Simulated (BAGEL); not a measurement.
**CH3ClFGa (SMILES [CH3][Ga]([F])[Cl]) at HF/3-21G (density fitting with qzvpp-jkfit)**

Aim: the vertical singlet–triplet gap of CH3ClFGa at HF/3-21G (density fitting with qzvpp-jkfit), from 2 runs. 

The results are computed with BAGEL 1.2.2.

3 further runs of the same task are left out: 2 that didn't finish, 1 set aside as unsound or not needed.

## Step 1: The molecule

CH3ClFGa: 7 atoms, total charge 0, spin state singlet. As SMILES, `[CH3][Ga]([F])[Cl]`. The shape comes from GFN2-xTB, which is rough for such elements, and wasn't checked as a minimum.

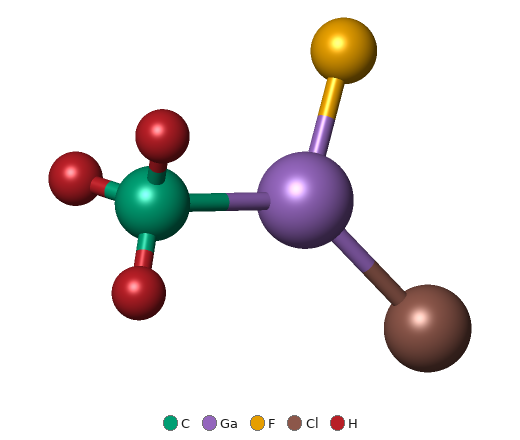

Viewed from a chosen angle; carbon teal, gallium purple, fluorine amber, chlorine brown, hydrogen red.

## Step 2: The energy at HF/3-21G (density fitting with qzvpp-jkfit)

The input, input.json:

```json
{ "bagel" : [

{
  "title" : "molecule",
  "basis" : "3-21g",
  "df_basis" : "qzvpp-jkfit",
  "angstrom" : "true",
  "geometry" : [
    { "atom" : "C", "xyz" : [   -0.099710,    1.014200,   -0.130510 ] },
    { "atom" : "Ga", "xyz" : [    0.048110,   -1.002770,    0.081830 ] },
    { "atom" : "F", "xyz" : [    1.362050,   -1.452570,    1.185390 ] },
    { "atom" : "Cl", "xyz" : [   -0.971710,   -2.666710,   -0.661770 ] },
    { "atom" : "H", "xyz" : [   -1.008080,    1.275340,   -0.670680 ] },
    { "atom" : "H", "xyz" : [   -0.106510,    1.456920,    0.865390 ] },
    { "atom" : "H", "xyz" : [    0.775850,    1.375600,   -0.669660 ] }
  ]
},
{ "title" : "hf" },
{ "title" : "print", "file" : "orbitals.molden", "orbitals" : "true" }

]}
```

Launch:

```bash
$ BAGEL_NUM_THREADS=1 BAGEL input.json > input.out
```

Standard output:

```text
* using 1 threads per process

  ===============================================================
  ===============================================================

  *** Geometry ***

  { "atom" : "C", "xyz" : [     -0.188425,      1.916560,     -0.246628 ] },
  { "atom" : "Ga", "xyz" : [      0.090915,     -1.894961,      0.154636 ] },
  { "atom" : "F", "xyz" : [      2.573901,     -2.744959,      2.240062 ] },
  { "atom" : "Cl", "xyz" : [     -1.836266,     -5.039352,     -1.250564 ] },
  { "atom" : "H", "xyz" : [     -1.904995,      2.410043,     -1.267402 ] },
  { "atom" : "H", "xyz" : [     -0.201275,      2.753180,      1.635350 ] },
  { "atom" : "H", "xyz" : [      1.466144,      2.599507,     -1.265474 ] },

  Number of auxiliary basis functions:      600

  Since a DF basis is specified, we compute 2- and 3-index integrals:
    o Being stored without compression. Storage requirement is 0.017 GB

  Number of basis functions:       59
  Number of electrons      :       66

    * METHOD: MOLECULE                             0.16

  *** RHF ***

  === Nuclear Repulsion ===
   352.4353402622

      * DIIS with orbital gradients will be used.

  === RHF iteration (3-21g) ===
      0      -2509.42610397          0.02143666           0.04
      1      -2509.53360483          0.01273229           0.04
      2      -2509.57463730          0.00122901           0.04
      3      -2509.57544252          0.00041694           0.04
      4      -2509.57552853          0.00008397           0.04
      5      -2509.57553531          0.00002706           0.04
      6      -2509.57553592          0.00000979           0.04
      7      -2509.57553600          0.00000232           0.04
      8      -2509.57553600          0.00000086           0.04
      9      -2509.57553600          0.00000018           0.04
     10      -2509.57553600          0.00000005           0.04
     11      -2509.57553600          0.00000002           0.04
     12      -2509.57553600          0.00000000           0.04
    * SCF iteration converged.

    * Permanent dipole moment:
           (    0.313708,    -1.301498,     0.338856) a.u.

    * METHOD: HF                                   0.65

    * METHOD: PRINT                                0.00

  ===============================================================
```

Run time: 0.98 s. Hardware: 1 thread of AMD EPYC 9R45 (Zen 5), shared host; peak memory 0.12 GiB.

## Step 3: The triplet, same level

input.json, as its differences from that of step 2:

```diff
@@ -6,3 +6,3 @@
   "df_basis" : "qzvpp-jkfit",
-  "angstrom" : "true",
+  "angstrom" : true,
   "geometry" : [
@@ -17,4 +17,11 @@
 },
-{ "title" : "hf" },
-{ "title" : "print", "file" : "orbitals.molden", "orbitals" : "true" }
+{
+  "title" : "uhf",
+  "nopen" : 2
+},
+{
+  "title" : "print",
+  "file" : "orbitals.molden",
+  "orbitals" : true
+}
```

Launch:

```bash
$ BAGEL_NUM_THREADS=1 BAGEL input.json > input.out
```

Standard output:

```text
* using 1 threads per process

  ===============================================================
  ===============================================================

  *** Geometry ***

  { "atom" : "C", "xyz" : [     -0.188425,      1.916560,     -0.246628 ] },
  { "atom" : "Ga", "xyz" : [      0.090915,     -1.894961,      0.154636 ] },
  { "atom" : "F", "xyz" : [      2.573901,     -2.744959,      2.240062 ] },
  { "atom" : "Cl", "xyz" : [     -1.836266,     -5.039352,     -1.250564 ] },
  { "atom" : "H", "xyz" : [     -1.904995,      2.410043,     -1.267402 ] },
  { "atom" : "H", "xyz" : [     -0.201275,      2.753180,      1.635350 ] },
  { "atom" : "H", "xyz" : [      1.466144,      2.599507,     -1.265474 ] },

  Number of auxiliary basis functions:      600

  Since a DF basis is specified, we compute 2- and 3-index integrals:
    o Being stored without compression. Storage requirement is 0.017 GB

  Number of basis functions:       59
  Number of electrons      :       66

    * METHOD: MOLECULE                             0.16

  *** Open-shell HF ***

  === Nuclear Repulsion ===
   352.4353402622

      * DIIS with orbital gradients will be used.

  === UHF iteration (3-21g) ===
      0      -2509.18379149          0.04068275           0.09
      1      -2509.28269501          0.03030673           0.08
      2      -2509.32013777          0.02000840           0.08
      3      -2509.34680011          0.00141555           0.08
      4      -2509.34820865          0.00067680           0.08
      5      -2509.34869762          0.00031758           0.08
      6      -2509.34883245          0.00013872           0.08
      7      -2509.34886656          0.00006374           0.08
      8      -2509.34887465          0.00004497           0.08
      9      -2509.34888033          0.00004114           0.08
     10      -2509.34888624          0.00004011           0.08
     11      -2509.34889149          0.00004001           0.08
     12      -2509.34889640          0.00004000           0.08
     13      -2509.34889856          0.00004001           0.08
     14      -2509.34888934          0.00003995           0.08
     15      -2509.34881643          0.00004208           0.08
     16      -2509.34880881          0.00004271           0.08
     17      -2509.34877357          0.00006625           0.08
     18      -2509.34870522          0.00009334           0.08
     19      -2509.34877287          0.00006704           0.08
     20      -2509.34882871          0.00005259           0.08
     21      -2509.34884880          0.00005524           0.08
     22      -2509.34875333          0.00010047           0.08
     23      -2509.34887656          0.00004500           0.08
     24      -2509.34887729          0.00004139           0.08
     25      -2509.34888593          0.00004349           0.08
     26      -2509.34895010          0.00004872           0.08
     27      -2509.34900296          0.00005189           0.08
     28      -2509.34897673          0.00009449           0.08
     29      -2509.34910585          0.00002852           0.08
     30      -2509.34909398          0.00017371           0.08
     31      -2509.34908481          0.00024606           0.08
     32      -2509.34914566          0.00003385           0.08
     33      -2509.34914518          0.00002925           0.09
     34      -2509.34914620          0.00000201           0.08
     35      -2509.34914623          0.00000044           0.08
     36      -2509.34914623          0.00000025           0.08
     37      -2509.34914623          0.00000011           0.08
     38      -2509.34914623          0.00000005           0.08
     39      -2509.34914623          0.00000003           0.08
     40      -2509.34914623          0.00000002           0.08
     41      -2509.34914623          0.00000001           0.08
    * SCF iteration converged.

    * S^2 (UHF) is 2.0137

    * Permanent dipole moment:
           (    0.423655,    -2.704581,    -0.371053) a.u.

    * METHOD: UHF                                  3.63

    * METHOD: PRINT                                0.00

  ===============================================================
```

It took 4.2 s on 1 thread of AMD EPYC 9R45 (Zen 5), shared host; peak memory 0.12 GiB.

## Step 4: What came out

Level: HF/3-21G (density fitting with qzvpp-jkfit).

```
                                        quantity           value
                           singlet: total energy  -2509.57554 Eh
                          singlet: dipole moment          3.51 D
                            singlet: HOMO energy       -11.95 eV
                            singlet: LUMO energy         1.77 eV
                          singlet: HOMO–LUMO gap        13.72 eV
                           triplet: total energy  -2509.34915 Eh
                          triplet: dipole moment          7.02 D
                                   triplet: ⟨S²⟩           2.014
vertical energy of the triplet above the singlet        6.160 eV
```

At this shape the triplet lies 6.16 eV (142 kcal/mol) above the singlet.
